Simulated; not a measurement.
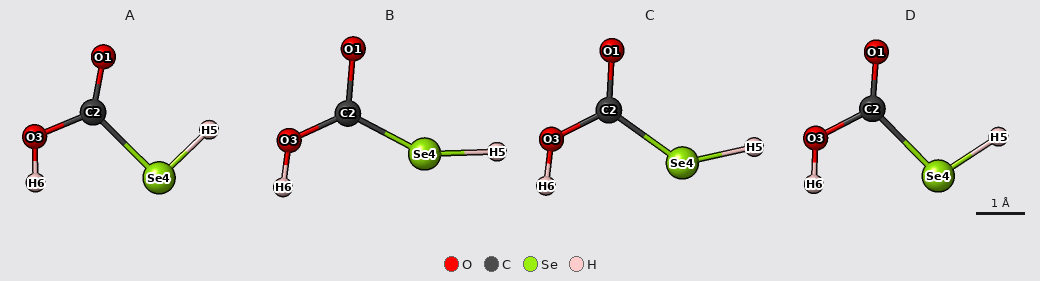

4 geometries from one relaxation of CH$_{2}$O$_{2}$Se, in shuffled order. Style: ball-and-stick. Shown face on.

The run was meant to prepare an end point of a later path (hydrogen shift) calculation, from a guessed geometry; whether the relaxed structure still is that end point isn't judged here.

Level of theory: RKS r2SCANh/def2-SVP. (no spin polarisation; force threshold 0.02 eV/Å; at most 50 steps)

Question: Order the frames from highest to lowest energy.

Answer: B, C, D, A. They are steps 0, 1, 3, 10, at +85.9 kcal/mol, +34.0 kcal/mol, +4.54 kcal/mol relative to the last. Over 9 accepted moves (10 points after the start) the energy falls by 85.9 kcal/mol. Largest force component: 9.7 eV/Å at the start, 0.015 eV/Å at the end. The line search rejected the trial step at point 4 of the run, counted from 0. The largest move after the best rigid fit is that of H5, 0.75 Å. Largest moves by element: H 0.75 Å, Se 0.52 Å, O 0.27 Å, C 0.11 Å. Among the contacts that change: O1–C2 1.364 → 1.187 Å, C2–Se4 1.829 → 1.960 Å, Se4–H5 1.530 → 1.463 Å, O3–H6 0.996 → 0.966 Å. Bond angles that change, for instance: C2–Se4–H5 150.5° → 91.6°, O3–C2–Se4 127.7° → 112.8°, O1–C2–Se4 113.1° → 124.0°. Cost: 17 s on 2 threads of Intel(R) Xeon(R) 6975P-C (Granite Rapids) (shared host), peak memory 0.21 GiB.
